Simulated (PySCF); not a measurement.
# CH₇FOSi₂: core binding energies at several levels of theory

How much do the core binding energies of CH₇FOSi₂ (`C[SiH2]O[SiH2]F`) depend on the level of theory, and what does each level cost?

Programs: PySCF 2.14.0, with density-fitted response routines of our own. Each step states its level of theory. These are calculated values for one molecule in the gas phase, unless marked as measured. Atoms are numbered from 0 throughout.

## 1. Starting geometry

12 atoms, charge 0, multiplicity 1; geometry from: GFN2-xTB. The atoms were then displaced at random by about 0.01 Å, so the start is not that level's minimum.

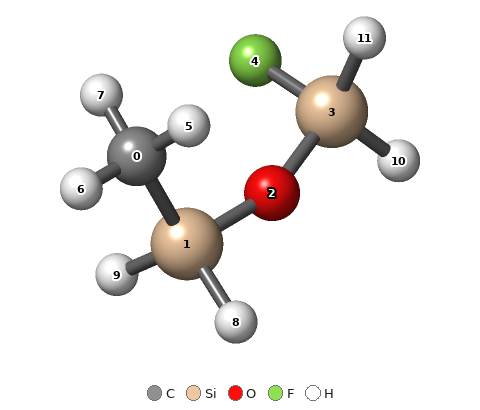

The starting geometry (carbon grey, silicon light orange, oxygen red, fluorine green, hydrogen white), atoms numbered.

## 2. Optimising the geometry at PBE0-D3(BJ)/def2-SVP

The job: settings as JSON, then the geometry in Å.

```
{"job": {"xc": "PBE0", "basis": "def2-SVP", "d3": "d3bj", "grid": 1, "shake": 0.01, "kind": "geom"}, "charge": 0, "multiplicity": 1}
C     -1.861900     0.167130     0.368190
Si    -0.663800    -0.781390    -0.711220
O      0.845700    -0.470650    -0.221270
Si     2.170510     0.363930     0.297310
F      2.161950     1.751880    -0.501580
H     -1.749600    -0.022590     1.417600
H     -2.898630    -0.053450     0.106310
H     -1.740700     1.270280     0.230930
H     -0.779650    -2.217540    -0.503010
H     -0.730560    -0.375040    -2.103190
H      3.309890    -0.375600    -0.094460
H      1.976490     0.714770     1.705350
```

The run is started by

```console
OMP_NUM_THREADS=1 python probes_run.py task.json out
```

This one command runs all jobs of the session in turn.

What it wrote:

```text
step   0  E = -795.69104266  max force = 0.043119
step   1  E = -795.69944411  max force = 0.009740
step   2  E = -795.70029815  max force = 0.001603
step   3  E = -795.70034604  max force = 0.000837
step   4  E = -795.70036446  max force = 0.000657
step   5  E = -795.70038455  max force = 0.001006
step   6  E = -795.70041179  max force = 0.001364
step   7  E = -795.70045797  max force = 0.001451
step   8  E = -795.70050513  max force = 0.001274
step   9  E = -795.70053340  max force = 0.001707
step  10  E = -795.70063627  max force = 0.001481
step  11  E = -795.70066998  max force = 0.001437
step  12  E = -795.70071416  max force = 0.000604
step  13  E = -795.70049080  max force = 0.007138
step  14  E = -795.70087551  max force = 0.003435
step  15  E = -795.70095250  max force = 0.002312
step  16  E = -795.70083630  max force = 0.001419
step  17  E = -795.70098244  max force = 0.001114
step  18  E = -795.70102097  max force = 0.000403
step  19  E = -795.70102455  max force = 0.000136
optimisation converged
```

Wall time 85 s (1 thread of Arm Neoverse V2, shared host); peak memory 0.47 GiB.

Along the way: (the energy doesn't fall at every step)

```tsv
step	energy from step 0 (eV)	largest force component (eV/Å)
0	0.0000	2.2173
1	-0.2286	0.5009
2	-0.2519	0.0824
3	-0.2532	0.0430
4	-0.2537	0.0338
5	-0.2542	0.0517
6	-0.2549	0.0701
7	-0.2562	0.0746
8	-0.2575	0.0655
9	-0.2583	0.0878
10	-0.2611	0.0762
11	-0.2620	0.0739
12	-0.2632	0.0311
13	-0.2571	0.3671
14	-0.2676	0.1766
15	-0.2697	0.1189
16	-0.2665	0.0730
17	-0.2705	0.0573
18	-0.2715	0.0207
19	-0.2716	0.0070
```

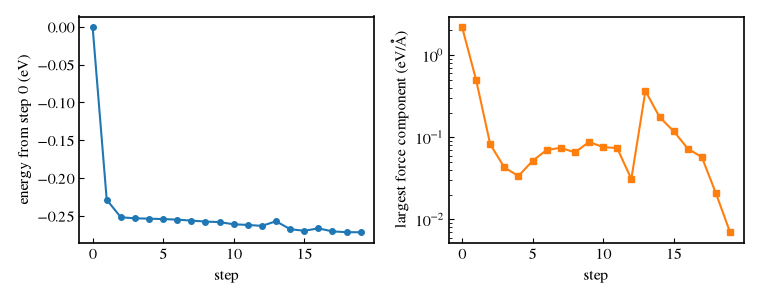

Energy and force, step by step.

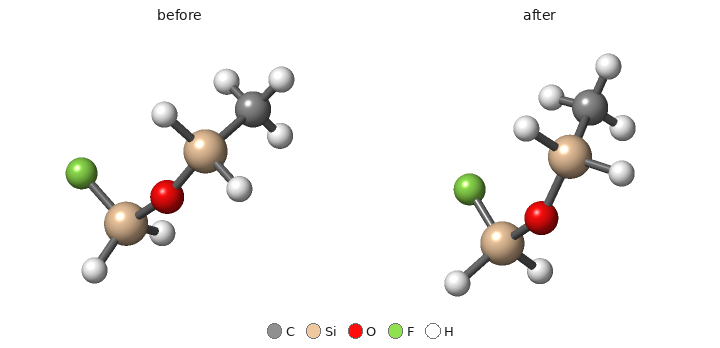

Before and after, at one scale.

Distances of close pairs at the start and the end, largest changes first:

```tsv
bond	before (Å)	after (Å)	change (Å)
Si3–H10	1.414	1.483	+0.070
Si1–O2	1.617	1.674	+0.057
Si1–H9	1.452	1.493	+0.042
Si1–H8	1.456	1.491	+0.035
C0–H5	1.072	1.101	+0.029
Si3–F4	1.601	1.626	+0.025
Si3–H11	1.464	1.485	+0.021
C0–H7	1.118	1.101	-0.017
```

The end geometry stands in the next job.

```tsv
at the end point	value
point group (found at 0.08 Å tolerance)	C1
rotational constants (GHz, main isotopes)	5.257, 1.854, 1.516
dipole moment (D)	0.88
```

## 3. Core holes by ΔSCF: SCAN, X2C

The job: settings as JSON, then the geometry in Å.

```
{"job": {"kind": "xps"}, "charge": 0, "multiplicity": 1}
C     -1.616993     0.693394     0.121336
Si    -0.791381    -0.774616    -0.682432
O      0.764531    -0.944728    -0.088649
Si     2.040110    -0.084963     0.469544
F      1.847589     1.466835     0.023231
H     -1.681637     0.558072     1.212291
H     -2.637452     0.836989    -0.266849
H     -1.037124     1.608155    -0.077694
H     -1.514306    -2.043577    -0.381578
H     -0.717455    -0.594365    -2.163086
H      3.293922    -0.584732    -0.145559
H      2.081516    -0.112060     1.954106
```

With the program's defaults for keys left out, this is: delta-SCF UKS SCAN, pcX-2 on the ionised atom, pcseg-1 elsewhere, spin-free X2C.

What it wrote:

```text
ground state, core basis on atom 0 (C), 144 functions
  cycle   1  E = -797.48870043  |g| = 8.97e-01
  cycle   2  E = -797.12796312  |g| = 1.64e+00
  cycle   3  E = -797.63541167  |g| = 1.79e-01
  cycle   4  E = -797.64170626  |g| = 7.07e-02
  cycle   5  E = -797.64264431  |g| = 2.36e-02
  cycle   6  E = -797.64273959  |g| = 6.27e-03
  cycle   7  E = -797.64274656  |g| = 1.58e-03
  cycle   8  E = -797.64274644  |g| = 2.57e-04
  E(ground) = -797.70654653 Eh
hole in C 1s of atom 0
  cycle   1  E = -786.40703066  |g| = 1.50e+00
  cycle   2  E = -785.90221142  |g| = 1.70e+00
  cycle   3  E = -786.93216807  |g| = 3.15e-01
  cycle   4  E = -786.95475893  |g| = 2.06e-01
  cycle   5  E = -786.97002276  |g| = 4.89e-02
  cycle   6  E = -786.97084228  |g| = 1.08e-02
  cycle   7  E = -786.97085905  |g| = 9.97e-03
  cycle   8  E = -786.97089242  |g| = 1.57e-03
  cycle   9  E = -786.97089289  |g| = 6.27e-04
  cycle  10  E = -786.97089377  |g| = 2.08e-04
  E(ion) = -787.03359139 Eh   <S^2> = 0.7669   hole on atom = 1.000   binding energy = 290.426 eV
ground state, core basis on atom 1 (Si), 155 functions
  cycle   1  E = -797.74360331  |g| = 2.89e-01
  cycle   2  E = -797.74368085  |g| = 4.55e-02
  cycle   3  E = -797.74366990  |g| = 3.60e-02
  cycle   4  E = -797.74390215  |g| = 9.77e-03
  cycle   5  E = -797.74391865  |g| = 2.18e-03
  cycle   6  E = -797.74392152  |g| = 3.74e-04
  E(ground) = -797.76688105 Eh
hole in Si 1s of atom 1
  cycle   1  E = -728.79480545  |g| = 4.35e+00
  cycle   2  E = -728.85241483  |g| = 2.15e+00
  cycle   3  E = -729.53497846  |g| = 7.36e-01
  cycle   4  E = -729.81728726  |g| = 2.55e-01
  cycle   5  E = -729.83750617  |g| = 1.40e-01
  cycle   6  E = -729.84503569  |g| = 3.43e-02
  cycle   7  E = -729.84537209  |g| = 1.77e-02
  cycle   8  E = -729.84550441  |g| = 4.96e-03
  cycle   9  E = -729.84551282  |g| = 1.94e-03
  cycle  10  E = -729.84551304  |g| = 4.35e-04
  E(ion) = -729.87669417 Eh   <S^2> = 0.7522   hole on atom = 1.000   binding energy = 1847.386 eV
hole in Si 2p of atom 1
  cycle   1  E = -793.45571617  |g| = 1.23e+00
  cycle   2  E = -793.37860999  |g| = 1.06e+00
  cycle   3  E = -793.74076076  |g| = 2.57e-01
  cycle   4  E = -793.76844532  |g| = 1.24e-01
  cycle   5  E = -793.77305121  |g| = 5.25e-02
  cycle   6  E = -793.77421948  |g| = 1.30e-02
  cycle   7  E = -793.77428198  |g| = 6.07e-03
  cycle   8  E = -793.77429588  |g| = 1.72e-03
  cycle   9  E = -793.77429760  |g| = 3.76e-04
  E(ion) = -793.80887179 Eh   <S^2> = 0.7513   hole on atom = 1.003   binding energy = 107.703 eV
  2p3/2 = 107.445 eV   2p1/2 = 108.072 eV
ground state, core basis on atom 2 (O), 144 functions
  cycle   1  E = -797.67814965  |g| = 1.12e-01
  cycle   2  E = -797.67587318  |g| = 1.32e-01
  cycle   3  E = -797.67856249  |g| = 5.13e-02
  cycle   4  E = -797.67900040  |g| = 6.66e-03
  cycle   5  E = -797.67901068  |g| = 2.15e-03
  cycle   6  E = -797.67901056  |g| = 3.09e-04
  E(ground) = -797.74021759 Eh
hole in O 1s of atom 2
  cycle   1  E = -777.07137874  |g| = 2.23e+00
  cycle   2  E = -776.61805351  |g| = 2.20e+00
  cycle   3  E = -777.84640815  |g| = 4.23e-01
  cycle   4  E = -777.87499269  |g| = 2.82e-01
  cycle   5  E = -777.90091943  |g| = 6.70e-02
  cycle   6  E = -777.90226095  |g| = 1.95e-02
  cycle   7  E = -777.90245320  |g| = 5.29e-03
  cycle   8  E = -777.90246646  |g| = 1.37e-03
  cycle   9  E = -777.90246892  |g| = 4.38e-04
  E(ion) = -777.96398083 Eh   <S^2> = 0.7619   hole on atom = 1.000   binding energy = 538.139 eV
ground state, core basis on atom 3 (Si), 155 functions
  cycle   1  E = -797.75060009  |g| = 3.13e-01
  cycle   2  E = -797.74498477  |g| = 2.16e-01
  cycle   3  E = -797.74712660  |g| = 1.80e-01
  cycle   4  E = -797.75322052  |g| = 2.14e-02
  cycle   5  E = -797.75329053  |g| = 6.01e-03
  cycle   6  E = -797.75329651  |g| = 9.03e-04
  cycle   7  E = -797.75329636  |g| = 2.33e-04
  E(ground) = -797.77562457 Eh
hole in Si 1s of atom 3
  cycle   1  E = -728.77066517  |g| = 4.35e+00
  cycle   2  E = -727.27080630  |g| = 2.59e+00
  cycle   3  E = -726.20768254  |g| = 1.74e+00
  cycle   4  E = -729.73218401  |g| = 3.28e-01
  cycle   5  E = -729.78964751  |g| = 1.79e-01
  cycle   6  E = -729.80159689  |g| = 1.06e-01
  cycle   7  E = -729.80540285  |g| = 2.93e-02
  cycle   8  E = -729.80567577  |g| = 1.12e-02
  cycle   9  E = -729.80573236  |g| = 3.76e-03
  cycle  10  E = -729.80573938  |g| = 1.33e-03
  cycle  11  E = -729.80573797  |g| = 3.30e-04
  E(ion) = -729.83716515 Eh   <S^2> = 0.7520   hole on atom = 1.000   binding energy = 1848.700 eV
hole in Si 2p of atom 3
  cycle   1  E = -793.43466595  |g| = 1.23e+00
  cycle   2  E = -793.18694158  |g| = 1.20e+00
  cycle   3  E = -793.66961257  |g| = 3.91e-01
  cycle   4  E = -793.72985739  |g| = 1.68e-01
  cycle   5  E = -793.73928952  |g| = 4.94e-02
  cycle   6  E = -793.74020310  |g| = 2.36e-02
  cycle   7  E = -793.74038643  |g| = 9.38e-03
  cycle   8  E = -793.74041576  |g| = 2.47e-03
  cycle   9  E = -793.74041844  |g| = 8.18e-04
  cycle  10  E = -793.74041782  |g| = 1.70e-04
  E(ion) = -793.77397217 Eh   <S^2> = 0.7512   hole on atom = 1.003   binding energy = 108.891 eV
  2p3/2 = 108.627 eV   2p1/2 = 109.255 eV
ground state, core basis on atom 4 (F), 144 functions
  cycle   1  E = -797.68878022  |g| = 1.24e-01
  cycle   2  E = -797.68821481  |g| = 8.43e-02
  cycle   3  E = -797.68852228  |g| = 7.03e-02
  cycle   4  E = -797.68919423  |g| = 7.36e-03
  cycle   5  E = -797.68920533  |g| = 2.49e-03
  cycle   6  E = -797.68921042  |g| = 2.39e-04
  E(ground) = -797.75530298 Eh
hole in F 1s of atom 4
  cycle   1  E = -771.34634611  |g| = 2.58e+00
  cycle   2  E = -771.32612987  |g| = 2.11e+00
  cycle   3  E = -772.19306375  |g| = 3.67e-01
  cycle   4  E = -772.17105102  |g| = 4.08e-01
  cycle   5  E = -772.23634291  |g| = 3.52e-02
  cycle   6  E = -772.23681313  |g| = 9.35e-03
  cycle   7  E = -772.23685765  |g| = 3.34e-03
  cycle   8  E = -772.23686240  |g| = 1.24e-03
  cycle   9  E = -772.23686347  |g| = 3.00e-04
  E(ion) = -772.30912508 Eh   <S^2> = 0.7566   hole on atom = 1.000   binding energy = 692.426 eV
```

Wall time 35 s (1 thread of Arm Neoverse V2, shared host); peak memory 0.54 GiB.

The holes in one table. −ε is the ground-state orbital energy:

```tsv
hole	stands for	environment	ΔSCF (eV; 2p as the shell's mean)	−ε (eV)	⟨S²⟩
C1s on C0	C0	methyl carbon bonded to Si	290.43	273.4	0.767
Si1s on Si1	Si1	silicon bonded to C, O, 2 H	1847.39	1794.0	0.752
Si2p on Si1	Si1	silicon bonded to C, O, 2 H	107.65	96.7	0.751
O1s on O2	O2	oxygen bonded to 2 Si	538.14	516.7	0.762
Si1s on Si3	Si3	silicon bonded to F, O, 2 H	1848.70	1794.9	0.752
Si2p on Si3	Si3	silicon bonded to F, O, 2 H	108.84	97.5	0.751
F1s on F4	F4	fluorine bonded to Si	692.43	666.4	0.757
```

With the spin-orbit splitting: Si1 2p3/2 107.45, 2p1/2 108.07 eV; Si3 2p3/2 108.63, 2p1/2 109.26 eV. The table gives each 2p level as the mean over the whole 2p shell (two parts 2p3/2, one part 2p1/2), which differs a little from the single hole in the log.

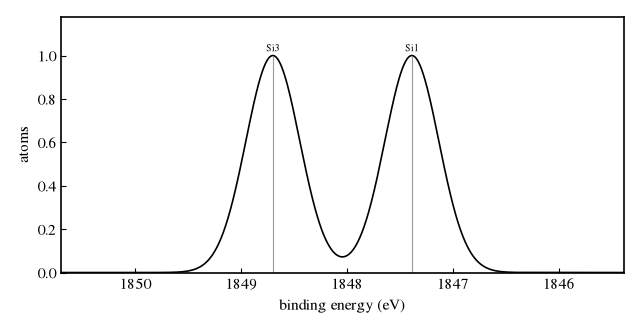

The Si1s photoelectron lines, weighted by the number of atoms. Lines are broadened to a width of 0.60 eV (Gaussian).

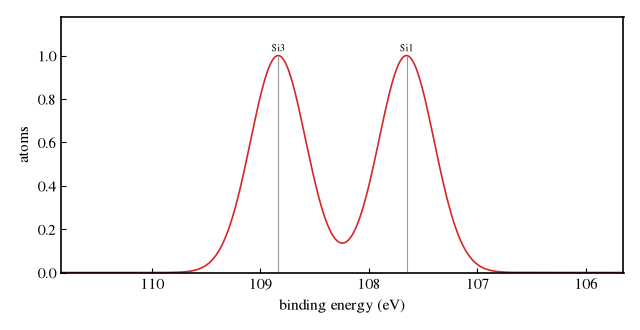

The Si2p photoelectron lines, weighted by the number of atoms. Lines are broadened to a width of 0.60 eV (Gaussian).

## 4. X-ray photoelectron lines: B3LYP, X2C

Same as in step 3 but for these lines:

```diff
@@ -1,2 +1,2 @@
-{"job": {"kind": "xps"}, "charge": 0, "multiplicity": 1}
+{"job": {"kind": "xps", "xc": "B3LYP"}, "charge": 0, "multiplicity": 1}
 C     -1.616993     0.693394     0.121336
```

Method: delta-SCF UKS B3LYP, pcX-2 on the ionised atom, pcseg-1 elsewhere, spin-free X2C.

What it wrote:

```text
ground state, core basis on atom 0 (C), 144 functions
  cycle   1  E = -797.61953911  |g| = 8.94e-01
  cycle   2  E = -797.34707054  |g| = 1.50e+00
  cycle   3  E = -797.76550266  |g| = 1.37e-01
  cycle   4  E = -797.76899650  |g| = 5.99e-02
  cycle   5  E = -797.76966246  |g| = 1.49e-02
  cycle   6  E = -797.76969938  |g| = 3.69e-03
  cycle   7  E = -797.76970226  |g| = 5.45e-04
  cycle   8  E = -797.76970310  |g| = 9.91e-05
  E(ground) = -797.76951915 Eh
hole in C 1s of atom 0
  cycle   1  E = -786.53738413  |g| = 1.51e+00
  cycle   2  E = -786.13644018  |g| = 1.65e+00
  cycle   3  E = -787.06837265  |g| = 2.53e-01
  cycle   4  E = -787.08744158  |g| = 1.32e-01
  cycle   5  E = -787.09369870  |g| = 2.68e-02
  cycle   6  E = -787.09397957  |g| = 4.64e-03
  cycle   7  E = -787.09398738  |g| = 3.06e-03
  cycle   8  E = -787.09399176  |g| = 6.84e-04
  cycle   9  E = -787.09399251  |g| = 2.42e-04
  E(ion) = -787.09387350 Eh   <S^2> = 0.7595   hole on atom = 1.000   binding energy = 290.499 eV
ground state, core basis on atom 1 (Si), 155 functions
  cycle   1  E = -797.84350395  |g| = 1.67e-01
  cycle   2  E = -797.84365568  |g| = 4.19e-02
  cycle   3  E = -797.84376579  |g| = 2.11e-02
  cycle   4  E = -797.84382955  |g| = 4.77e-03
  cycle   5  E = -797.84383378  |g| = 1.15e-03
  cycle   6  E = -797.84383244  |g| = 1.63e-04
  E(ground) = -797.84401399 Eh
hole in Si 1s of atom 1
  cycle   1  E = -728.93379239  |g| = 4.39e+00
  cycle   2  E = -729.30666411  |g| = 1.98e+00
  cycle   3  E = -729.83840073  |g| = 5.87e-01
  cycle   4  E = -729.97109164  |g| = 2.75e-01
  cycle   5  E = -729.99699979  |g| = 1.08e-01
  cycle   6  E = -730.00182778  |g| = 1.37e-02
  cycle   7  E = -730.00188952  |g| = 7.07e-03
  cycle   8  E = -730.00191127  |g| = 1.06e-03
  cycle   9  E = -730.00191097  |g| = 4.57e-04
  E(ion) = -730.00213495 Eh   <S^2> = 0.7517   hole on atom = 1.000   binding energy = 1846.072 eV
hole in Si 2p of atom 1
  cycle   1  E = -793.56463969  |g| = 1.23e+00
  cycle   2  E = -793.58944707  |g| = 9.66e-01
  cycle   3  E = -793.86831769  |g| = 1.91e-01
  cycle   4  E = -793.88194103  |g| = 1.01e-01
  cycle   5  E = -793.88519476  |g| = 3.44e-02
  cycle   6  E = -793.88570276  |g| = 6.75e-03
  cycle   7  E = -793.88572358  |g| = 1.17e-03
  cycle   8  E = -793.88572494  |g| = 5.63e-04
  cycle   9  E = -793.88572414  |g| = 1.89e-04
  E(ion) = -793.88595605 Eh   <S^2> = 0.7516   hole on atom = 1.002   binding energy = 107.704 eV
  2p3/2 = 107.447 eV   2p1/2 = 108.069 eV
ground state, core basis on atom 2 (O), 144 functions
  cycle   1  E = -797.80362656  |g| = 7.34e-02
  cycle   2  E = -797.80318394  |g| = 6.53e-02
  cycle   3  E = -797.80373190  |g| = 3.59e-02
  cycle   4  E = -797.80394274  |g| = 3.35e-03
  cycle   5  E = -797.80394505  |g| = 6.44e-04
  cycle   6  E = -797.80394521  |g| = 1.79e-04
  E(ground) = -797.80406004 Eh
hole in O 1s of atom 2
  cycle   1  E = -777.21201562  |g| = 2.24e+00
  cycle   2  E = -776.88208500  |g| = 2.15e+00
  cycle   3  E = -778.00738468  |g| = 3.20e-01
  cycle   4  E = -778.02789645  |g| = 1.69e-01
  cycle   5  E = -778.03736976  |g| = 3.50e-02
  cycle   6  E = -778.03773197  |g| = 8.65e-03
  cycle   7  E = -778.03776789  |g| = 2.03e-03
  cycle   8  E = -778.03776926  |g| = 3.82e-04
  E(ion) = -778.03796190 Eh   <S^2> = 0.7566   hole on atom = 1.000   binding energy = 537.863 eV
ground state, core basis on atom 3 (Si), 155 functions
  cycle   1  E = -797.85159838  |g| = 1.84e-01
  cycle   2  E = -797.85021518  |g| = 1.27e-01
  cycle   3  E = -797.85156321  |g| = 8.49e-02
  cycle   4  E = -797.85285838  |g| = 1.28e-02
  cycle   5  E = -797.85288310  |g| = 2.80e-03
  cycle   6  E = -797.85288510  |g| = 3.42e-04
  E(ground) = -797.85259202 Eh
hole in Si 1s of atom 3
  cycle   1  E = -728.90936149  |g| = 4.38e+00
  cycle   2  E = -729.22150741  |g| = 2.02e+00
  cycle   3  E = -729.72627016  |g| = 7.59e-01
  cycle   4  E = -729.91376497  |g| = 3.71e-01
  cycle   5  E = -729.95916261  |g| = 8.07e-02
  cycle   6  E = -729.96194239  |g| = 2.50e-02
  cycle   7  E = -729.96213393  |g| = 9.42e-03
  cycle   8  E = -729.96216422  |g| = 1.28e-03
  cycle   9  E = -729.96216511  |g| = 4.34e-04
  E(ion) = -729.96186291 Eh   <S^2> = 0.7516   hole on atom = 1.000   binding energy = 1847.401 eV
hole in Si 2p of atom 3
  cycle   1  E = -793.54335557  |g| = 1.22e+00
  cycle   2  E = -793.56831075  |g| = 9.80e-01
  cycle   3  E = -793.81473358  |g| = 3.17e-01
  cycle   4  E = -793.84857858  |g| = 9.38e-02
  cycle   5  E = -793.85141014  |g| = 2.68e-02
  cycle   6  E = -793.85166030  |g| = 1.37e-02
  cycle   7  E = -793.85172729  |g| = 1.27e-03
  cycle   8  E = -793.85172766  |g| = 4.50e-04
  E(ion) = -793.85143328 Eh   <S^2> = 0.7514   hole on atom = 1.002   binding energy = 108.877 eV
  2p3/2 = 108.613 eV   2p1/2 = 109.236 eV
ground state, core basis on atom 4 (F), 144 functions
  cycle   1  E = -797.82234380  |g| = 8.57e-02
  cycle   2  E = -797.82217486  |g| = 5.27e-02
  cycle   3  E = -797.82233347  |g| = 4.17e-02
  cycle   4  E = -797.82258792  |g| = 4.59e-03
  cycle   5  E = -797.82259290  |g| = 1.47e-03
  cycle   6  E = -797.82259427  |g| = 1.25e-04
  E(ground) = -797.82191276 Eh
hole in F 1s of atom 4
  cycle   1  E = -771.49052189  |g| = 2.60e+00
  cycle   2  E = -771.56421233  |g| = 2.07e+00
  cycle   3  E = -772.36572145  |g| = 2.83e-01
  cycle   4  E = -772.36007261  |g| = 2.70e-01
  cycle   5  E = -772.38777610  |g| = 1.40e-02
  cycle   6  E = -772.38784704  |g| = 3.38e-03
  cycle   7  E = -772.38785251  |g| = 1.30e-03
  cycle   8  E = -772.38785364  |g| = 3.18e-04
  E(ion) = -772.38702300 Eh   <S^2> = 0.7544   hole on atom = 1.000   binding energy = 692.119 eV
```

Run time: 43 s. Hardware: 1 thread of Arm Neoverse V2, shared host; peak memory 0.58 GiB.

The holes in one table. −ε is the ground-state orbital energy:

```tsv
hole	stands for	environment	ΔSCF (eV; 2p as the shell's mean)	−ε (eV)	⟨S²⟩
C1s on C0	C0	methyl carbon bonded to Si	290.50	276.7	0.759
Si1s on Si1	Si1	silicon bonded to C, O, 2 H	1846.07	1803.5	0.752
Si2p on Si1	Si1	silicon bonded to C, O, 2 H	107.65	99.3	0.752
O1s on O2	O2	oxygen bonded to 2 Si	537.86	520.9	0.757
Si1s on Si3	Si3	silicon bonded to F, O, 2 H	1847.40	1804.4	0.752
Si2p on Si3	Si3	silicon bonded to F, O, 2 H	108.82	100.1	0.751
F1s on F4	F4	fluorine bonded to Si	692.12	671.8	0.754
```

With the spin-orbit splitting: Si1 2p3/2 107.45, 2p1/2 108.07 eV; Si3 2p3/2 108.61, 2p1/2 109.24 eV. The table gives each 2p level as the mean over the whole 2p shell (two parts 2p3/2, one part 2p1/2), which differs a little from the single hole in the log.

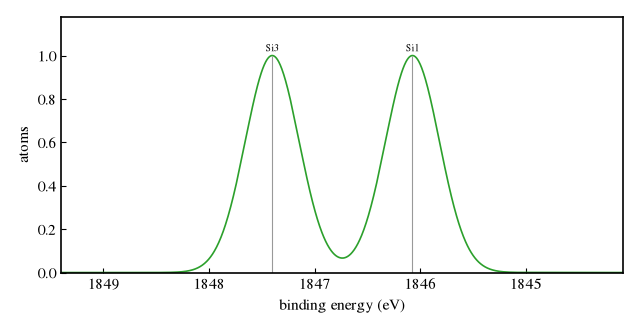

The Si1s photoelectron lines, weighted by the number of atoms. Lines are broadened to a width of 0.60 eV (Gaussian).

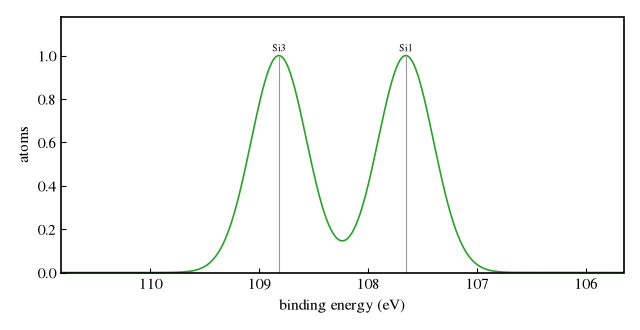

The Si2p photoelectron lines, weighted by the number of atoms. Lines are broadened to a width of 0.60 eV (Gaussian).

[end of part 1 of 4]
